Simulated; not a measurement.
Single-point calculation, with input and output: Sr

The run: single-point calculation of Sr (Fd-3m, 2 atoms in the cell). Method and program: DFT, LDA, plane waves, PAW, no spin polarisation.

Figures and captions count atoms from 1; the log counts them from 0 in places.

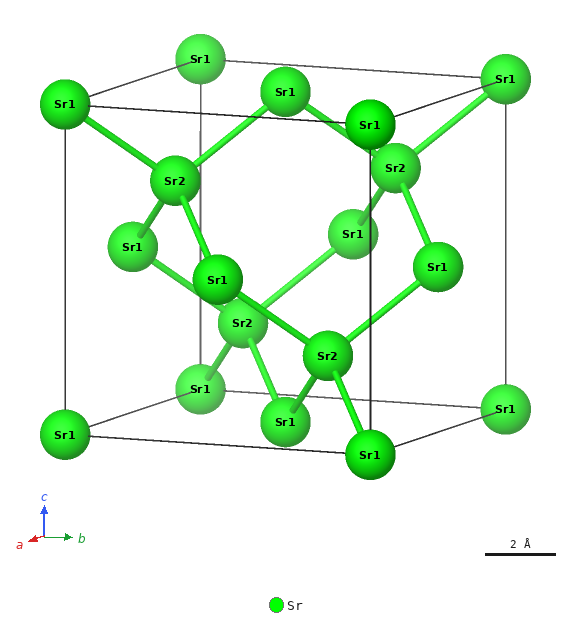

Figure 1. The structure as given in the input (ball-and-stick view of the cell 4 times as large as that of the calculation, set on its symmetry axes, seen slightly off an axis; atoms are numbered from 1 in the order of the input). Near neighbours in the crystal (not all of them lie inside the picture): Sr has 4 Sr at 4.16 Å.

## The input
```yaml
crystal:
  lattice:
    - [0.0, 4.8091228212, 4.8091228212]
    - [4.8091228212, 0.0, 4.8091228212]
    - [4.8091228212, 4.8091228212, 0.0]
  atoms:
    - { symbol: Sr, position: [0.0, 0.0, 0.0] }
    - { symbol: Sr, position: [0.25, 0.25, 0.25] }
kpoints:
  mp_grid: { grid: [11, 11, 11] }
  band_path:
    path:
      - [0.0, 0.0, 0.0]
      - [0.5, 0.0, 0.5]
      - [0.625, 0.25, 0.625]
      - [0.375, 0.375, 0.75]
      - [0.0, 0.0, 0.0]
      - [0.5, 0.5, 0.5]
      - [0.5, 0.25, 0.75]
      - [0.5, 0.0, 0.5]
    npoints: 5
scf:
  occupations: { method: fermi_dirac, width: 0.08 }
  initial_density: { chi_scale: 0.1 }
hamiltonian:
  xc: lda
  pseudopotentials: { kind: paw }
output:
  forces: true
  stress: true
  eigenvalues: true
  efg: { contact_densities: true }
```

Run as:
```bash
dft run input.yaml --threads 1 --pin off --max-ram 2048MiB --backend cpu --events-out ev --progress --plain --runs-dir out
```

## What the program printed
```
Sr: output.efg is read without spin–orbit coupling, which moves field gradients at and beside such atoms by some per cent and up to a factor of two; PAW files take it under magnetization.noncollinear and magnetization.spin_orbit
Engine: dft, x86_64-unknown-linux-gnu
Pseudopotentials: kind: paw
Pseudopotential: Sr, paw, valence charge 10, recommended cutoff 420 eV (normal), Sr.paw
Functional definition: SPW92
  exchange = slater_x
  correlation = pw_c
Crystal: 2 atoms, lattice volume = 222.448 Å³
Basis set: ecut = 420 eV, 4285 PW (Γ)
Bands: 14, of which v1, the nominal top of the filled ones, is band 10 counted from 1 (9 counted from 0)
Symmetry: 48 space group operations
Space group: Fd-3m (ITA 227), of the structure as read, at distance tolerance 6.1e-5 Å
k-points: 56 of 1331
Non-local potential: Sr, projectors of the file, l = 0: 3, l = 1: 2, l = 2: 2
PAW form: soft (Blöchl's): semilocal exchange-correlation on the pseudo side does not see the compensation charge
PAW frozen core: Sr, regenerated for the run's functional, and the local potential with it (the file was generated under x = pbe(κ = 0.804, μ = 0.2195149727645171), c = pbe(β = 0.06672455060314922))
PAW one-centre angular grid: Sr, 110 points (default); XC on 64 Gauss nodes
Initial density: superposition of atomic densities (chi_scale 0.1, normalization cell)
Initial wavefunctions: pseudopotential atomic-orbital guess
Functional: x = slater, c = lda
SCF iter   1: F=—  HF=-6886.502044 eV  |F-HF|=—  |Δ(HF+E_count)|=         —  Δρ=3.29e-3  dr2=3.17e-2  ethr=3.10e-3  ⟨swp⟩=8.4  Hψ=5813  notcnv=0
preconditioner: auto → LDOS  [metal: Δε(μ)=0.005 eV  Ē_g=1.776 eV  σ=0.080 eV  W_gap=0.02  n_scr=14 (ndim 8)  ℏωp=5.0 eV  f_vac=0.081  D(μ)=3.38/eV (n_scr^D=14)  β→1.0]
SCF iter   2: F=—  HF=-6886.513333 eV  |F-HF|=—  |Δ(HF+E_count)|=   1.13e-2  Δρ=1.12e-3  dr2=4.84e-3  ethr=1.58e-4  ⟨swp⟩=2.3  Hψ=1525  notcnv=0
SCF iter   3: F=—  HF=-6886.514527 eV  |F-HF|=—  |Δ(HF+E_count)|=   1.19e-3  Δρ=2.84e-4  dr2=1.61e-4  ethr=2.42e-5  ⟨swp⟩=2.3  Hψ=1040  notcnv=0
SCF iter   4: F=—  HF=-6886.514517 eV  |F-HF|=—  |Δ(HF+E_count)|=   9.95e-6  Δρ=5.96e-5  dr2=1.17e-5  ethr=8.03e-7  ⟨swp⟩=2.2  Hψ=1450  notcnv=0
SCF iter   5: F=—  HF=-6886.514434 eV  |F-HF|=—  |Δ(HF+E_count)|=   8.27e-5  Δρ=1.79e-5  dr2=2.25e-6  ethr=5.83e-8  ⟨swp⟩=2.6  Hψ=1516  notcnv=0
SCF iter   6: F=—  HF=-6886.514434 eV  |F-HF|=—  |Δ(HF+E_count)|=   6.81e-8  Δρ=4.20e-6  dr2=1.44e-7  ethr=1.12e-8  ⟨swp⟩=2.0  Hψ=928  notcnv=0
SCF iter   7: F=-6886.514434 eV  HF=-6886.514434 eV  |F-HF|=5.66e-10  |Δ(HF+E_count)|=   1.66e-8  Δρ=4.71e-7  dr2=3.22e-10  ethr=5.00e-10  ⟨swp⟩=7.3  Hψ=3927  notcnv=0
SCF 1 converged in 7 iterations: F = -6886.514434 eV  dr2 = 3.22e-10
  greatest PAW one-centre occupation: 0.989 electrons in one spin orbital (limit 2), on the Sr atom at site 1 (counted from 0), in its partial waves of l = 0
```

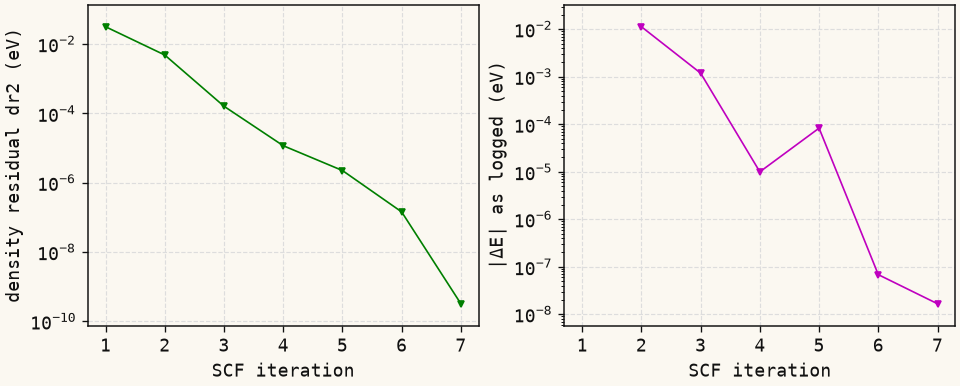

Figure 2. Convergence of the self-consistent field: density residual dr2 and size of the energy change against the SCF iteration. The residual falls at every step.

```
NSCF: frozen V_eff on 36 k-points
SCF converged after 7 iterations
Free energy (F): -6886.514434 eV
Harris-Foulkes:  -6886.514434 eV  (|F-HF|=5.66e-10)
Internal energy: -6886.442877 eV  (E = F + TS)
E sigma→0 (E₀):  -6886.478655 eV
Entropy (-TS):   -0.071558 eV (-35.779 meV/atom)
Fermi energy:    1.270860 eV
--- Per-component energies (eV) ---
  E_band       = -363.527766
  E_kinetic    = 477.658590
  E_local      = -2032.706225  (includes V_loc(G=0)·N_el)
  E_nonlocal   = 416.186078
  E_hartree    = 587.539307
  E_xc         = -334.662188
  E_vxc        = -312.475570  (∫ρ·V_xc dr)
  E_paw        = -5194.579654  (= ΣΔE_a)
  E_vpaw       = -87.269319  (= ΣTr[D̂ρ^β])
  E_aug_tail   = -0.000003  (compensation charges beyond the density's cutoff)
  E_ewald      = -806.467052
  E_core_change = 0.588271  (= ΣΔE_core)
  E_smearing   = -0.071558  (= −TS)
  E_closure    = 0.000000  (closes the sum)
  Σ components = -6886.514434   (vs F -6886.514434, Δ=0.00e0)
--- Forces (eV/Å), atoms counted from 1 ---
  atom   1  Sr     0.00000000    -0.00000000    -0.00000000
  atom   2  Sr     0.00000000    -0.00000000     0.00000000
  max |Σ_I F_I| component: 1.85e-17 eV/Å
--- Stress (GPa, compression-positive) ---
       -0.321445      -0.000000      -0.000000
       -0.000000      -0.321445       0.000000
       -0.000000      -0.000000      -0.321445
  P = ⅓ Tr σ = -0.3214 GPa (-3.214 kbar)
--- PAW observables at the nuclei: V_zz in 10²¹ V/m², potentials from the cell's mean, atoms counted from 1 ---
  atom   1  Sr V_zz =    +0.000000   η = 0.0000   by run symmetry: forbidden
            electrostatic potential = -5498.854856 V   contact ρ = 399302.525124 e/Å³
  atom   2  Sr V_zz =    +0.000000   η = 0.0000   by run symmetry: forbidden
            electrostatic potential = -5498.854856 V   contact ρ = 399302.525124 e/Å³
--- Band table (eV; the first three rows and the last of 56) ---
  k-point 0: bands = ["-36.2819", "-36.2692", "-18.2794", "-18.2794", "-18.2794", "-18.2109", "-18.2109", "-18.2109", "-1.4162", "1.8959", "1.8959", "1.8959", "2.1045", "2.1045"]
  k-point 1: bands = ["-36.2817", "-36.2694", "-18.2799", "-18.2799", "-18.2791", "-18.2113", "-18.2104", "-18.2104", "-1.3738", "1.8258", "1.8927", "1.8927", "2.1191", "2.1191"]
  k-point 2: bands = ["-36.2812", "-36.2700", "-18.2813", "-18.2813", "-18.2782", "-18.2124", "-18.2090", "-18.2090", "-1.2494", "1.6124", "1.8910", "1.8910", "2.1444", "2.1444"]
  k-point 55: bands = ["-36.2762", "-36.2750", "-18.2923", "-18.2910", "-18.2500", "-18.2411", "-18.1995", "-18.1983", "0.0535", "0.3288", "1.2645", "1.4059", "2.1090", "2.1194"]
```

## Key numbers

| quantity | value |
| --- | --- |
| outcome | converged |
| space group (tolerance 0.01 Å) | Fd-3m (227) |
| electrons treated | 20 |
| free energy | −6886.5144 eV |
| Fermi energy | 1.271 eV |
| pressure | −0.32 GPa |
| largest force (length of the vector) | under 0.001 eV/Å |
| hardware | 1 thread of an x86-64 CPU, shared host |
| wall time | 9.3 s |
| peak memory | 0.55 GiB |

## Notes

Settings chosen away from the usual ones: scf.initial_density.chi_scale = 0.1. Warnings of the run: the field gradients leave out spin–orbit coupling.
